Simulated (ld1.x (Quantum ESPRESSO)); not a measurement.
# Pseudopotential generation for cerium: PAW, PBEsol

Aim: build the potential from the settings below, then test how well it stands in for the atom: other configurations, scattering, ghost states and the plane-wave cutoff that it needs.

Program: ld1.x (Quantum ESPRESSO) 7.5. Reference atom: PBEsol, scalar-relativistic, spherical and spin-unpolarised. All values are calculated.

### 1 Starting point

The settings as typed:

```json
{
 "element": "cerium (Ce, Z = 58)",
 "type": "PAW",
 "frozen core": "[Xe]",
 "valence charge": "4",
 "reference configuration": "4f1 5d1 6s0 6p0 (charge +2)",
 "partial waves": "6s (bound, empty): rcut 2.90, rcutus 3.50 bohr; 6s channel at 1.45 Ry: rcut 2.90, rcutus 3.50 bohr; 6p (bound, empty): rcut 3.25, rcutus 3.65 bohr; 6p channel at -0.4 Ry: rcut 3.25, rcutus 3.65 bohr; 5d (bound): rcut 2.25, rcutus 3.00 bohr; 5d channel at 2.4 Ry: rcut 2.25, rcutus 3.00 bohr; 4f (bound): rcut 1.00, rcutus 1.30 bohr; 4f channel at -0.55 Ry: rcut 1.00, rcutus 1.30 bohr",
 "local potential": "all-electron potential smoothed inside 3.10 bohr (lloc = -1)",
 "core correction": "not asked for",
 "augmentation charge": "BESSEL, radius 1.00 bohr"
}
```

### 2 Generating the potential

Input file Ce.in:

```
 &input
   title='Ce', zed=58., rel=1, dft='PBESOL', iswitch=3,
   config='[Xe] 4f1 5d1 6s0 6p0',
   nld=4, rlderiv=3.95, eminld=-3.0, emaxld=5.0, deld=0.02
 /
 &inputp
   pseudotype=3, lpaw=.true., tm=.true., lloc=-1, rcloc=3.10,
   nlcc=.false.,
   which_augfun='BESSEL', rmatch_augfun=1.00,
   file_pseudopw='Ce.UPF', file_wfcaegen='ae.wfc', file_wfcncgen='nc.wfc', file_beta='beta', file_chi='chi', file_wfcusgen='us.wfc'
 /
8
6S  1  0   0.00   0.00  2.90  3.50  0.0
6S  1  0   0.00   1.45  2.90  3.50  0.0
6P  2  1   0.00   0.00  3.25  3.65  0.0
6P  2  1   0.00  -0.40  3.25  3.65  0.0
5D  3  2   1.00   0.00  2.25  3.00  0.0
5D  3  2   0.00   2.40  2.25  3.00  0.0
4F  4  3   1.00   0.00  1.00  1.30  0.0
4F  4  3   0.00  -0.55  1.00  1.30  0.0
 &test
   configts(1)='4f1 5d1 6s0 6p0'
 /
```

Started as:

```bash
ld1.x < Ce.in > Ce.out
```

The output, Ce.out (without the banner and most projector matrices):

```text
     Program LD1 v.7.5
     --------------------------- All-electron run ----------------------------

     Ce
     scalar relativistic calculation

     atomic number is 58.00
     dft =PBESOL   lsd =0 sic =0 latt =0  beta=0.20 tr2=1.0E-14
     Exchange-correlation= PBESOL
                           (   1   4  10   8   0   0   0)
     mesh =1255 r(mesh) = 100.94310 a.u. xmin = -7.00 dx = 0.01250
     1 Ry =  13.60569312 eV, c = 137.03599908

     n l     nl                  e(Ry)          e(Ha)          e(eV)
     1 0     1S 1( 2.00)     -2959.4843     -1479.7421    -40265.8348
     2 0     2S 1( 2.00)      -474.6746      -237.3373     -6458.2776
     2 1     2P 1( 6.00)      -425.2715      -212.6358     -5786.1138
     3 0     3S 1( 2.00)      -102.9407       -51.4704     -1400.5797
     3 1     3P 1( 6.00)       -87.2311       -43.6156     -1186.8398
     4 0     4S 1( 2.00)       -21.5691       -10.7846      -293.4626
     4 1     4P 1( 6.00)       -16.4399        -8.2200      -223.6764
     3 2     3D 1(10.00)       -64.9041       -32.4520      -883.0650
     5 0     5S 1( 2.00)        -3.9250        -1.9625       -53.4024
     5 1     5P 1( 6.00)        -2.6416        -1.3208       -35.9412
     4 2     4D 1(10.00)        -9.0591        -4.5295      -123.2550
     4 3     4F 1( 1.00)        -1.3391        -0.6696       -18.2196
     5 2     5D 1( 1.00)        -1.0891        -0.5445       -14.8174
     6 0     6S 1( 0.00)        -1.0014        -0.5007       -13.6244
     6 1     6P 1( 0.00)        -0.7286        -0.3643        -9.9135

     final scf error:  5.8E-15 reached in  34 iterations

     Etot =  -17712.939444 Ry,   -8856.469722 Ha, -240996.818376 eV

     Ekin =   18773.604541 Ry,    9386.802270 Ha,  255427.902194 eV
     Encl =  -42861.376131 Ry,  -21430.688066 Ha, -583158.730471 eV
     Eh   =    6785.886754 Ry,    3392.943377 Ha,   92326.692745 eV
     Exc  =    -411.054607 Ry,    -205.527304 Ha,   -5592.682844 eV

     normalization and overlap integrals

     s(1S/1S) =  1.000000  <r> =   0.0246  <r2> =    0.0008  r(max) =   0.0158
     s(2S/2S) =  1.000000  <r> =   0.1052  <r2> =    0.0131  r(max) =   0.0887
     s(2P/2P) =  1.000000  <r> =   0.0924  <r2> =    0.0104  r(max) =   0.0717
     s(3S/3S) =  1.000000  <r> =   0.2788  <r2> =    0.0888  r(max) =   0.2534
     s(3P/3P) =  1.000000  <r> =   0.2768  <r2> =    0.0888  r(max) =   0.2502
     s(4S/4S) =  1.000000  <r> =   0.6374  <r2> =    0.4584  r(max) =   0.5928
     s(4P/4P) =  1.000000  <r> =   0.6750  <r2> =    0.5179  r(max) =   0.6154
     s(3D/3D) =  1.000000  <r> =   0.2537  <r2> =    0.0758  r(max) =   0.2049
     s(5S/5S) =  1.000000  <r> =   1.5139  <r2> =    2.5722  r(max) =   1.3697
     s(5P/5P) =  1.000000  <r> =   1.7449  <r2> =    3.4392  r(max) =   1.5520
     s(4D/4D) =  1.000000  <r> =   0.7444  <r2> =    0.6426  r(max) =   0.6551
     s(4F/4F) =  1.000000  <r> =   1.0859  <r2> =    1.5389  r(max) =   0.7061
     s(5D/5D) =  1.000000  <r> =   2.5283  <r2> =    7.3847  r(max) =   2.0950
     s(6S/6S) =  1.000000  <r> =   3.6844  <r2> =   15.1527  r(max) =   3.3688
     s(6P/6P) =  1.000000  <r> =   4.4520  <r2> =   22.1256  r(max) =   4.0636

     ------------------------ End of All-electron run ------------------------

     --------------------- Generating PAW atomic setup --------------------

      Generating local potential from pseudized AE potential:
      Matching radius rcloc =   3.1000

      Local pseudo, rcloc= 3.125 Estimated cut-off energy=     2.37 Ry

      Computing core charge for PAW:

       r > 2.90 : true rho core
       r < 2.90 : rho core = a sin(br)/r    a=   0.67  b=   0.96

      Integrated core pseudo-charge :   2.43
      Wfc-us  6S rcutus= 3.542  Estimated cut-off energy=     9.94 Ry
      Wfc-us  6S rcutus= 3.542  Estimated cut-off energy=     8.04 Ry
      Wfc-us  6P rcutus= 3.631  Estimated cut-off energy=     5.46 Ry
      Wfc-us  6P rcutus= 3.631  Estimated cut-off energy=     5.87 Ry
      Wfc-us  5D rcutus= 2.973  Estimated cut-off energy=    13.16 Ry
      Wfc-us  5D rcutus= 2.973  Estimated cut-off energy=    12.91 Ry
      Wfc-us  4F rcutus= 1.303  Estimated cut-off energy=    92.46 Ry
      Wfc-us  4F rcutus= 1.303  Estimated cut-off energy=    98.22 Ry

     Required augmentation: BESSEL   radius:    1.000000
     Suggested rho cutoff for augmentation: 153.96 Ry

     Estimated PAW energy = -411.906086 Ryd

     The PAW screened D coefficients
     3.15013    -0.55905     0.00000     0.00000     0.00000     0.00000
     0.00000     0.00000
    -0.55905     0.44137     0.00000     0.00000     0.00000     0.00000
     0.00000     0.00000
     0.00000     0.00000     0.16809     0.19100     0.00000     0.00000
     0.00000     0.00000
     0.00000     0.00000     0.19100     0.21402     0.00000     0.00000
     0.00000     0.00000
     0.00000     0.00000     0.00000     0.00000    -0.26306    -0.16300
     0.00000     0.00000
     0.00000     0.00000     0.00000     0.00000    -0.16300     0.31604
     0.00000     0.00000
     0.00000     0.00000     0.00000     0.00000     0.00000     0.00000
    -6.66037    -3.66297
     0.00000     0.00000     0.00000     0.00000     0.00000     0.00000
    -3.66297    -2.09158

     The PAW descreened D coefficients (US)
    -3.15527     0.67147     0.00000     0.00000     0.00000     0.00000
     0.00000     0.00000
     0.67147     0.55412     0.00000     0.00000     0.00000     0.00000
     0.00000     0.00000
     0.00000     0.00000     0.37816     0.33867     0.00000     0.00000
     0.00000     0.00000
     0.00000     0.00000     0.33867     0.30144     0.00000     0.00000
     0.00000     0.00000
     0.00000     0.00000     0.00000     0.00000     0.47381     0.96563
     0.00000     0.00000
     0.00000     0.00000     0.00000     0.00000     0.96563     1.21182
     0.00000     0.00000
     0.00000     0.00000     0.00000     0.00000     0.00000     0.00000
    -2.84604    -1.39513
     0.00000     0.00000     0.00000     0.00000     0.00000     0.00000
    -1.39513    -0.44680

     ------------------- End of pseudopotential generation -------------------

     [... the all-electron block is printed once more ...]


     Computing logarithmic derivative in   3.93860

       Warning: n=1, l=0 expected 0 nodes, found 1
       Setting wfc to zero for this iteration
       (This warning will only be printed once per wavefunction)

       Zero norm: self consistency problem; state:  3 (l=  0, j=0.0)
     Computing logarithmic derivative in   3.93860
     Computing the partial wave expansion
     R is outside the sphere for l=    0 j= 0.00
     R is outside the sphere for l=    0 j= 0.00
     R is outside the sphere for l=    1 j= 0.00
     R is outside the sphere for l=    1 j= 0.00
     R is outside the sphere for l=    2 j= 0.00
     R is outside the sphere for l=    2 j= 0.00
     R is outside the sphere for l=    3 j= 0.00
     R is outside the sphere for l=    3 j= 0.00

     ---------------------- Testing the pseudopotential ----------------------

     Ce
     scalar relativistic calculation

     atomic number is 58.00   valence charge is  4.00
     dft = SLA  PW   PSX  PSC   lsd =0 sic =0 latt =0  beta=0.20 tr2=1.0E-14
     mesh =1255 r(mesh) = 100.94310 xmin = -7.00 dx = 0.01250

     n l     nl             e AE (Ry)        e PS (Ry)    De AE-PS (Ry)
     4 3     4F   1( 1.00)       -1.33911       -1.33912        0.00000
     3 2     5D   1( 1.00)       -1.08906       -1.08909        0.00004
     1 0     6S   1( 0.00)       -1.00138       -1.00138        0.00000
     2 1     6P   1( 0.00)       -0.72863       -0.72892        0.00029

     eps = 3.2E-16  iter =  6

     Etot =  -17712.939444 Ry,   -8856.469722 Ha, -240996.818376 eV
     Etotps =  -411.906156 Ry,    -205.953078 Ha,   -5604.268759 eV

     Ekin =      31.597692 Ry,      15.798846 Ha,     429.908500 eV
     Encl =     -34.564078 Ry,     -17.282039 Ha,    -470.268244 eV
     Ehrt =       2.114137 Ry,       1.057069 Ha,      28.764300 eV
     Ecxc =    -411.053907 Ry,    -205.526953 Ha,   -5592.673315 eV

     ---------------------- End of pseudopotential test ----------------------
```

It took 1.2 s on 1 thread of Neoverse-V2, shared host. This counts the later configuration tests of the new file too.

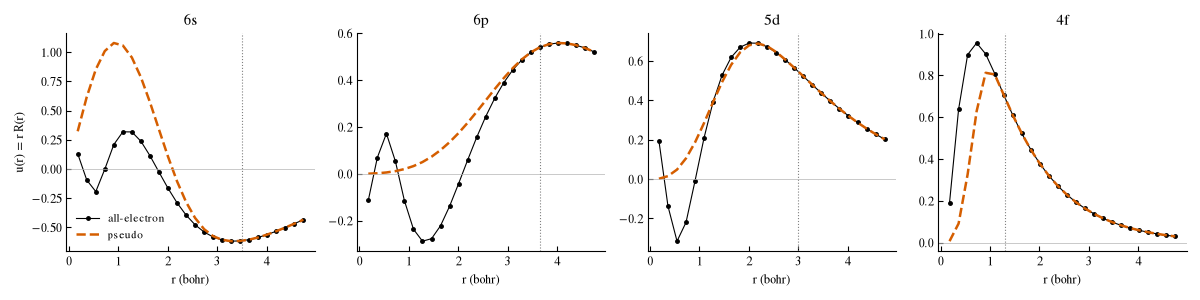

All-electron and pseudo partial waves (6s, 6p, 5d, 4f), with the matching radii dotted. The curves join 26 sampled radii, too few to resolve the innermost nodes.

### 3 Transferability test

Input file Ce.test.in:

```
 &input
   title='Ce', zed=58., rel=1, dft='PBESOL', iswitch=2,
   config='[Xe] 4f1 5d1 6s0 6p0'
 /
 &test
   file_pseudo='Ce.UPF', nconf=8,
   configts(1)='4f1 5d1 6s0 6p0',
   configts(2)='4f1 5d1 6s2 6p0',
   configts(3)='4f1 5d1 6s1 6p0',
   configts(4)='4f1 5d0 6s0 6p0',
   configts(5)='4f1 5d1 6s0 6p2',
   configts(6)='4f1 5d2 6s0 6p0',
   configts(7)='4f1 5d1.5 6s1.5 6p0',
   configts(8)='4f1 5d2 6s1 6p0'
 /
```

Started as:

```bash
ld1.x < Ce.test.in > Ce.test.out
```

Ce.test.out, the pseudopotential blocks, each with the warnings that came before it:

```text
     Warning: n=1, l=0 expected 0 nodes, found 1
     ---------------------- Testing the pseudopotential ----------------------

     Ce
     scalar relativistic calculation

     atomic number is 58.00   valence charge is  4.00
     dft =SLA  PW   PSX  PSC   lsd =0 sic =0 latt =0  beta=0.20 tr2=1.0E-14
     mesh =1255 r(mesh) = 100.94310 xmin = -7.00 dx = 0.01250

     n l     nl             e AE (Ry)        e PS (Ry)    De AE-PS (Ry)
     4 3     4F   1( 1.00)       -1.33911       -1.33912        0.00000
     3 2     5D   1( 1.00)       -1.08906       -1.08909        0.00004
     1 0     6S   1( 0.00)       -1.00138       -1.00138        0.00000
     2 1     6P   1( 0.00)       -0.72863       -0.72892        0.00029

     eps = 2.1E-15  iter =  6

     Etot =  -17712.939444 Ry,   -8856.469722 Ha, -240996.818376 eV
     Etotps =  -411.906156 Ry,    -205.953078 Ha,   -5604.268757 eV

     Ekin =      31.597692 Ry,      15.798846 Ha,     429.908495 eV
     Encl =     -34.564078 Ry,     -17.282039 Ha,    -470.268238 eV
     Ehrt =       2.114137 Ry,       1.057069 Ha,      28.764300 eV
     Ecxc =    -411.053907 Ry,    -205.526953 Ha,   -5592.673314 eV

     ---------------------- End of pseudopotential test ----------------------
```

7 tests gave no usable energy difference (4f1 5d1 6s2 6p0; 4f1 5d1 6s1 6p0; 4f1 5d0 6s0 6p0; 4f1 5d1 6s0 6p2; others); the test run stopped with "negative rho".

### 4 Logarithmic derivatives

Taken from the files of the generation run. The phase is arctan(r·u′/u) with u = r·R, unwrapped, with energies in Ry. A pole is an energy at which the radial function vanishes at the test radius. The pseudo phase is shifted by a multiple of π to meet the all-electron one at the reference energy. Levels narrower than the energy grid can be missing from the poles. Left out: s, where the overlap operator is not positive , so their phases aren't trusted. The last column is the largest difference on the grid between −1 and +1 Ry.

| channel | radius (bohr) | reference (Ry) | poles AE | poles PS | window around the reference with phases within 0.05 rad (Ry) | largest difference near zero (rad) |
| --- | --- | --- | --- | --- | --- | --- |
| p | 3.94 | -0.73 | -2.62, 0.61 | -1.53, 0.62, 4.49 | -1.5 to 2.0 | 0.005 |
| d | 3.94 | -1.09 | -0.90, 2.02 | -0.89, 2.03 | below 0.1 | 0.165 |
| f | 3.94 | -1.34 | -1.32, 0.92, 4.12 | -1.32, 0.91, 4.40 | below 2.1 | 0.021 |

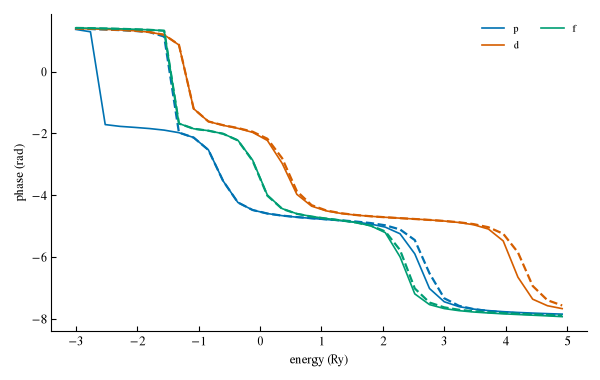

Phases by channel: all-electron solid, pseudo dashed.

### 5 Plane-wave convergence, by spherical Bessel functions

A separate test, outside the generator: the pseudo-atom's Hamiltonian at the reference potential is diagonalised in spherical Bessel functions j_l(qr) that vanish at 20 bohr, with q² up to the cutoff.

No cutoffs are read. The overlap operator is not positive in s (lowest eigenvalue -0.232), so the test is not defined there. Ghost test: ghost state, bound below the all-electron valence or empty levels of the same l: p at -19.7 eV (s not tested).

### 6 Results

```
                                                quantity                        value
                                                 cutoffs               not determined
                                            bound ghosts               p at -19.73 eV
                                     configuration tests  no usable energy difference
largest phase difference near zero energy, channels read                    0.165 rad
         lowest eigenvalue of the overlap (Bessel basis)                   -0.232 (s)
```

In words: A bound ghost (p) makes it unfit for use: electrons can fall into a state that the atom doesn't have. The overlap operator is not positive definite in s, so a plane-wave run would break down once the basis is large enough. The test run broke off, so later configurations gave nothing; no test gave an energy difference. No cutoffs are read. Of the channels read, d scatters worst near zero energy, by up to 0.16 rad. These are tests on the free atom; a crystal test is still owed.
